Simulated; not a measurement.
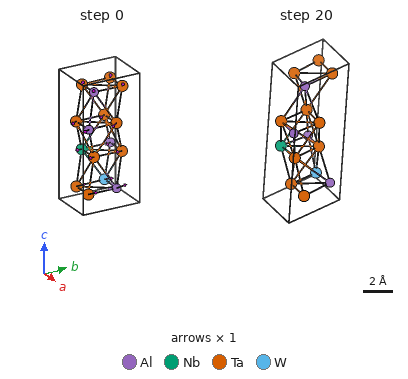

The structure of a crystal of Ta₁₀NbAl₄W (a generated structure, set up in P1) (coarse preliminary run) before (left) and after (right) a relaxation, at one scale. The purple arrows give the displacements (the part carried along by the change of the cell is left out), at their true length.

The picture is a ball-and-stick view of the cell of the calculation, seen slightly off an axis.

Case: elements placed on the hcp lattice at random.

These are results of DFT PBE, scalar-relativistic, plane waves, PAW, not measurements.

The input:
```yaml
crystal:
  lattice:
    - [2.9452187, -5.10126842, 0.0]
    - [2.9452187, 5.10126842, 0.0]
    - [0.0, 0.0, 9.42469986]
  atoms:
    - { symbol: Al, position: [0.8379404023, 0.1710723174, 0.6234080578] }
    - { symbol: Al, position: [0.829597958, 0.666448167, 0.1217483686] }
    - { symbol: Al, position: [0.6644024995, 0.3349448321, 0.8756104836] }
    - { symbol: Al, position: [0.1707915345, 0.8369641002, 0.3753921645] }
    - { symbol: Nb, position: [0.1631493795, 0.331135863, 0.3703706795] }
    - { symbol: Ta, position: [0.3357558531, 0.1642495582, 0.1212567105] }
    - { symbol: Ta, position: [0.3292591741, 0.1610046084, 0.6233648415] }
    - { symbol: Ta, position: [0.8367321676, 0.1622767304, 0.1231697145] }
    - { symbol: Ta, position: [0.3298668351, 0.6596569802, 0.6257535605] }
    - { symbol: Ta, position: [0.8281462118, 0.6633155139, 0.6258360633] }
    - { symbol: Ta, position: [0.6643629137, 0.3339434596, 0.3736113481] }
    - { symbol: Ta, position: [0.1717232495, 0.3343331686, 0.8716171799] }
    - { symbol: Ta, position: [0.6583044257, 0.8324249916, 0.371573797] }
    - { symbol: Ta, position: [0.6669537357, 0.8370603864, 0.8746957208] }
    - { symbol: Ta, position: [0.1654467689, 0.8327436351, 0.8765112955] }
    - { symbol: W, position: [0.3292028536, 0.6665573528, 0.1266684509] }
  symmetry: { detect: false }
basis:
  ecutwfc: 420
kpoints:
  mp_grid: { grid: [3, 3, 2], shift: [0.0, 0.0, 0.5] }
hamiltonian:
  xc: pbe
scf:
  occupations: { method: gaussian, width: 0.1 }
  lower_state_search: "off"
output:
  forces: true
  stress: true
  eigenvalues: true
relax:
  adjacent_minimum: "off"
  f_tol: 0.04
  max_steps: 50
  cell: { stress_tol: 0.3 }
```

Command:
```bash
dft run input.yaml --threads 4 --pin off --max-ram 9216MiB --backend cpu --events-out ev --progress --plain --runs-dir out
```

What changed between the two?

After 18 accepted moves (20 points after the start) the energy has fallen by 2.925 eV per cell of the calculation. The largest force component goes from 0.92 to 0.023 eV/Å. Pressure: 0.10 GPa at the start and 0.02 GPa at the end. The line search rejected the trial step at point 5 of the run, counted from 0. The SCF was repeated once at an unchanged geometry on a basis and grid sized afresh for the cell, which shifted the energy by 26.7 meV per cell of the calculation at most. The atom that moves furthest relative to the cell is Al2 (0.90 Å roughly along [1 3 0]). By element the largest moves are Al 0.90 Å, Ta 0.87 Å, W 0.76 Å, Nb 0.56 Å. The volume changes by −1.4 %, with a 5.890 → 6.230 Å (+5.8 %), b 5.890 → 5.681 Å (−3.6 %), c 9.425 → 9.768 Å (+3.6 %), α 90.0° → 74.9°, β 90.0° → 99.4°, γ 120.0° → 123.2°. Among the contacts that change: Ta9–Ta15 2.924 → 4.493 Å, Ta10–Ta14 2.902 → 4.463 Å, Ta7–Ta12 5.053 → 3.504 Å, Ta7–Ta12 (another image) 2.885 → 4.432 Å. New near contacts form, among them: Al1–Ta15 (4.15 → 2.82 Å), Al3–Ta9 (4.11 → 2.83 Å), Ta10–Ta12 (4.14 → 2.85 Å), Ta6–Ta13 (4.15 → 3.32 Å). Near contacts open, among them: Ta10–Ta14 (2.90 → 4.46 Å), Ta7–Ta12 (2.89 → 4.43 Å), Ta9–Ta15 (2.92 → 4.49 Å). The space group stays P1 (No. 1).

Timing: the PBE cell relaxation behind this (16 atoms in its input) needed 6.1 min (wall time) on 4 threads of Arm Neoverse N1, with a peak memory of 1.1 GiB. The host was shared, and the program was a development build.
